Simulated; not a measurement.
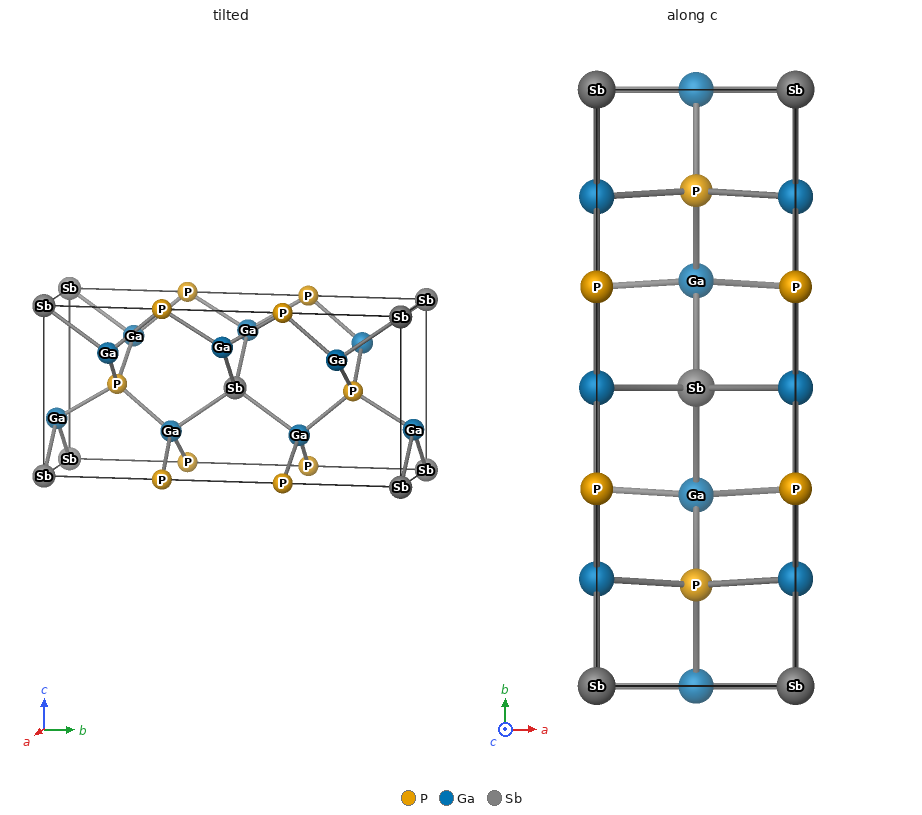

We look at a ball-and-stick model of the crystal slightly off an axis and along the c axis. One conventional unit cell is framed, with atoms on its boundary repeated.

Ga$_{3}$SbP$_{2}$, space group Imm2 (No. 44), a = 4.009 Å, b = 12.026 Å, c = 5.674 Å, α = 90.00°, β = 90.00°, γ = 90.00°. It goes back to a structure type filled with these elements by a generator (whether the compound takes this form wasn't checked). Earlier steps of the study, as a rule a relaxation of our own, may have changed the cell and positions, so they can lie some per cent off the listed ones. It was the input of a calculation with the program.

This one geometry was computed with an electronic-structure code (DFT, plane waves, PAW) at five levels of theory: PBE, PBE with spin-orbit coupling, PBE0, HSE06 and r2SCAN. It was relaxed beforehand with r2SCAN.

Q: Which level gives the highest pressure at this volume, and what does that say about its equilibrium volume?

A: Highest: PBE (2.2 GPa) and PBE with spin-orbit coupling (2.2 GPa), which points to the largest equilibrium volume. Lowest, with the smallest volume: PBE0 (0.2 GPa), HSE06 (0.4 GPa) and r2SCAN (0.0 GPa). Levels within 0.5 GPa of each other can't be told apart.

Q: How does the band gap change with the level of theory?

A: PBE with spin-orbit coupling: a gap of 0.60 eV, direct; PBE: a gap of 0.65 eV, direct; r2SCAN: a gap of 1.03 eV, indirect; HSE06: a gap of 1.44 eV, indirect; PBE0: a gap of 2.09 eV, indirect.

Q: Collect the results in a table.

A:
| level | cutoff (eV) | k-mesh of the run's cell | gap (eV) | pressure (GPa) |
| --- | --- | --- | --- | --- |
| PBE | 420 | 8×8×8 | 0.65 | 2.2 |
| PBE with spin-orbit coupling | 420 | 8×8×8 | 0.60 | 2.2 |
| PBE0 | 420 | 4×4×4 | 2.09 | 0.2 |
| HSE06 | 420 | 4×4×4 | 1.44 | 0.4 |
| r2SCAN | 500 | 8×8×8 | 1.03 | 0.0 |

Gaps are taken on the k-mesh, the band path or extra points of each run.

Time and hardware: 5 timed runs behind this (inputs of 6 atoms) took 19 s to 2.5 min of wall time each (median 87 s), on 4 threads of Arm Neoverse V2. For example: PBE band structure, 19 s; r2SCAN single point, 30 s; HSE06 single point, 2.5 min; PBE0 single point, 2.5 min. Launch command: `dft run input.yaml --threads 4 --pin off --max-ram 6451MiB --backend cpu --events-out ev --progress --plain --runs-dir out`. Each time covers all that its run computed. The hosts were shared, so the times are rough. The program was a development build.
